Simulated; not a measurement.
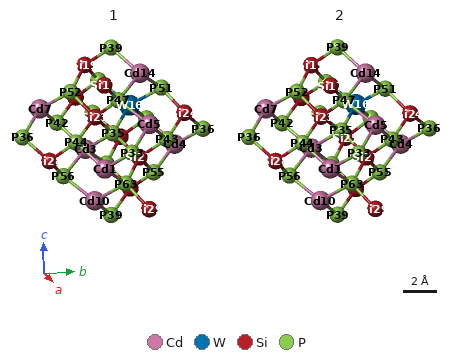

Two geometries of a defect cell of composition Cd$_{15}$WSi$_{16}$P$_{32}$ (cell charge +1), drawn at one scale. One is the start of a relaxation, the other its converged end. The picture is a ball-and-stick view of the atoms within 5.8 Å of the atom that moves most (axes of the cell of the calculation (origin shifted)), seen slightly off an axis.

Theory: DFT, PBEsol, PAW, plane waves. Settings: plane-wave cutoff 420 eV; k-point mesh 1 × 1 × 1; mesh shifted by (0.25, 0.25, 0.25); collinear spin; atoms relaxed in a fixed cell; force threshold 0.03 eV/Å; at most 80 steps.

Question: Which of the two is the end point?

Answer: Structure 2 is the relaxed one. The atoms of the start lie slightly off their symmetric places, so part of the fall in energy undoes that. A P atom moves most: 0.28 Å along [−2 3 2]. By element the largest moves are P 0.28 Å, Si 0.08 Å, Cd 0.07 Å, W 0.05 Å. The lattice vectors keep their values. Among the contacts that change: P–W 2.569 → 2.340 Å, P–W 2.583 → 2.373 Å, P–W 2.550 → 2.349 Å, P–Si 2.220 → 2.335 Å. Bond angles that change, for instance: Cd–P–Si 108.7° → 101.7°, W–P–Si 106.7° → 113.8°, P–Cd–P 104.0° → 109.2°. After 4 geometry steps the energy has fallen by 1.486 eV per cell of the calculation. The largest force component goes from 2 to 0.0075 eV/Å.

Limits of the set-up: the cell is charged, on a uniform background, and energies carry no finite-size correction.

Cost: the PBEsol relaxation behind this (64 atoms in its input) took 17 s on one NVIDIA GB300 GPU, with 8 threads of Arm Neoverse V2. Launch command: `dft run in.yaml --threads 8 --pin off --max-ram 118750MiB --runs-dir r --events-out ev --progress --plain --backend cuda --devices 0,`. The host was shared, and the program was a development build.
